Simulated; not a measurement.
# CH6Si (methylsilane) at HSE06/def2-TZVP

Aim: the electronic atomisation energy of CH6Si (methylsilane) at HSE06/def2-TZVP, from 4 runs. 

The calculation is run with an electronic-structure code.

45 further runs of the same task are left out: 45 set aside as unsound or not needed.

## 1. Starting point

CH6Si has 8 atoms, charge 0, and is taken as a singlet. SMILES: `C[SiH3]`. The shape is that of a PBE0-D4/def2-TZVP optimisation.

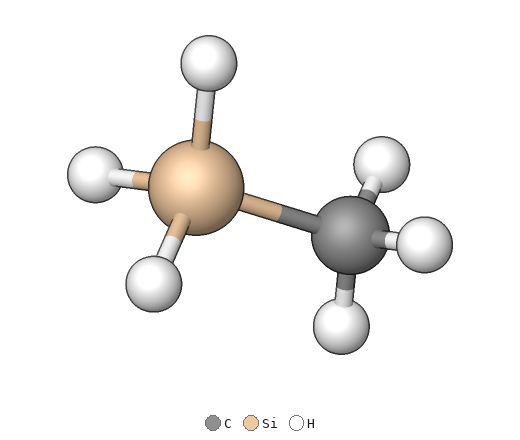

The structure, seen from a chosen angle (carbon grey, silicon light orange, hydrogen white).

## 2. A single-point energy at HSE06/def2-TZVP

The input, job.yaml:

```yaml
crystal:
  periodic: [false, false, false]
  atoms:
    - symbol: C
      position_ang: [-0.181500, 0.239740, -0.940300]
    - symbol: Si
      position_ang: [0.162420, -0.214550, 0.841500]
    - symbol: H
      position_ang: [-1.240470, 0.112510, -1.175580]
    - symbol: H
      position_ang: [0.395470, -0.391420, -1.619800]
    - symbol: H
      position_ang: [0.086600, 1.280720, -1.133860]
    - symbol: H
      position_ang: [-0.624960, 0.646220, 1.765390]
    - symbol: H
      position_ang: [1.605560, -0.040010, 1.159870]
    - symbol: H
      position_ang: [-0.203110, -1.633210, 1.102780]
basis:
  gaussian: {orbitals: def2-TZVP}
hamiltonian: {xc: hse06}
accuracy: high
output: {orbitals: {seedname: orbitals}}
```

Launch:

```sh
$ dft run job.yaml --threads 1 --pin off --max-ram 3480MiB --events-out events.jsonl --progress --plain --runs-dir runs
```

Log:

```text
Warning: RAYON_NUM_THREADS=1 ignored (pool sized by the plan → 1); use --threads N
Functional definition: HSE06
  name "HSE06"
  parameter a = 0.25
  parameter omega = 0.11/bohr
  exchange = pbe_x - a*pbe_x_sr(omega) + a*exact_x_sr(omega)
  correlation = pbe_c
1981 factors; integrals over basis functions are off by at most 3.8e-9 eV
93 factors; integrals over basis functions are off by at most 1.4e-9 eV
mean field evaluation 1: about -9002.6530 eV, gradient 4.9e1 eV
mean field evaluation 2: about -8999.4414 eV, gradient 5.6e1 eV
mean field evaluation 4: about -9008.0633 eV, gradient 7.9e-1 eV
mean field evaluation 8: about -9008.0616 eV, gradient 2.6e-2 eV
mean field evaluation 16: about -9008.0616 eV, gradient 1.0e-6 eV
mean field -9008.06156288 eV, -331.0401565523 hartree, gradient 2.2e-8 eV, S^2 0.000000; 0 other end points of the search recorded, 0 dependent functions left out
reference -9008.06156668 eV, -331.0401566919 hartree; 13, 13 occupied and 91, 91 virtual orbitals, 1981 factors
Total energy: -9008.06156668 eV, -331.0401566919 hartree
```

Run time: 6.6 s. Hardware: 1 thread of Arm Neoverse V2, shared host; peak memory 0.29 GiB.

## 3. The C atom, same level

The input, run.yaml:

```yaml
crystal:
  periodic: [false, false, false]
  atoms:
    - symbol: C
      position_ang: [0.000000, 0.000000, 0.000000]
basis:
  gaussian: {orbitals: def2-TZVP}
magnetization: {spin_polarized: true, initial_magnetization: 2}
hamiltonian: {xc: hse06}
accuracy: high
```

Run the same way, it converges to -37.80300 Eh (log not shown).

## 4. The H atom

The input, molecule.yaml:

```yaml
crystal:
  periodic: [false, false, false]
  atoms:
    - symbol: H
      position_ang: [0.000000, 0.000000, 0.000000]
basis:
  gaussian:
    orbitals: def2-TZVP
magnetization:
  spin_polarized: true
  initial_magnetization: 1
hamiltonian:
  xc: hse06
accuracy: high
```

Run the same way, it converges to -0.50075 Eh (log not shown).

## 5. The Si atom at the same level

The input, molecule.yaml:

```yaml
crystal:
  periodic: [false, false, false]
  atoms:
    - {symbol: Si, position_ang: [0.000000, 0.000000, 0.000000]}
basis:
  gaussian: {orbitals: def2-TZVP}
total_charge: 0
magnetization: {spin_polarized: true, initial_magnetization: 2}
hamiltonian: {xc: {name: HSE06}}
accuracy: high
```

Run the same way, it converges to -289.24295 Eh (log not shown).

## 6. What came out

At HSE06/def2-TZVP:

```
                     quantity          value
       molecule: total energy  -331.04016 Eh
        molecule: HOMO energy       -8.82 eV
        molecule: LUMO energy        0.33 eV
      molecule: HOMO–LUMO gap        9.15 eV
         C atom: total energy   -37.80300 Eh
                 C atom: ⟨S²⟩          2.004
         H atom: total energy    -0.50075 Eh
                 H atom: ⟨S²⟩          0.750
        Si atom: total energy  -289.24295 Eh
                Si atom: ⟨S²⟩          2.006
electronic atomisation energy      26.931 eV
```

In words: Taking the molecule apart into free atoms costs 26.93 eV (2598 kJ/mol), before zero-point energy and without spin-orbit coupling.
